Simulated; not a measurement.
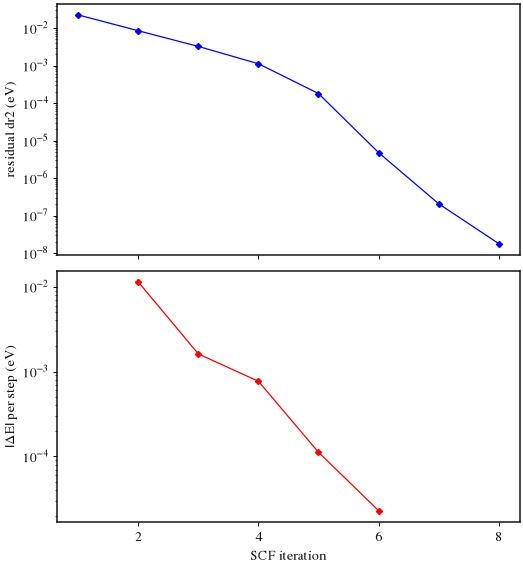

The plot shows the SCF iterations of a calculation: density residual dr2, step-to-step change of the Harris–Foulkes energy. Energy differences below 3 × 10⁻⁶ eV aren't drawn.

Os (2 atoms in the cell), run with an electronic-structure code.

```
crystal:
  lattice:
    - [2.7532531585, 0.0, 0.0]
    - [-1.3766265793, 2.3843871783, 0.0]
    - [0.0, 0.0, 4.3481360456]
  atoms:
    - { symbol: Os, position: [0.3333333333, 0.6666666667, 0.25] }
    - { symbol: Os, position: [0.6666666667, 0.3333333333, 0.75] }
kpoints:
  mp_grid: { grid: [16, 16, 9] }
scf:
  occupations: { method: fermi_dirac, width: 5.0 }
  max_iter: 80
hamiltonian:
  xc: pbe
  pseudopotentials: { kind: all_electron, lapw: { basis_error: 0.00025 } }
output:
  forces: true
  stress: true
  eigenvalues: true
```

Run as:
```bash
dft run input.yaml --threads 1 --pin off --max-ram 2048MiB --backend cpu --events-out ev --progress --plain --runs-dir out
```

Question: Did the calculation converge?

Answer: It converged, after 8 iterations. The residual falls at every step.

Question: Read the residual at the first and at the last step drawn.

Answer: It starts near 0.02 and ends near 2 × 10⁻⁸ eV.

Question: Is anything amiss with this input?

Answer: The input holds a fault (a smearing of electronvolts). The SCF closed all the same, which doesn't make the results meaningful for the real system.

The run behind this (2 atoms in its input) took 5.3 min of wall time on one thread of Arm Neoverse V1, with a peak memory of 1.7 GiB. The host was shared, so the time is rough. The program was a development build.
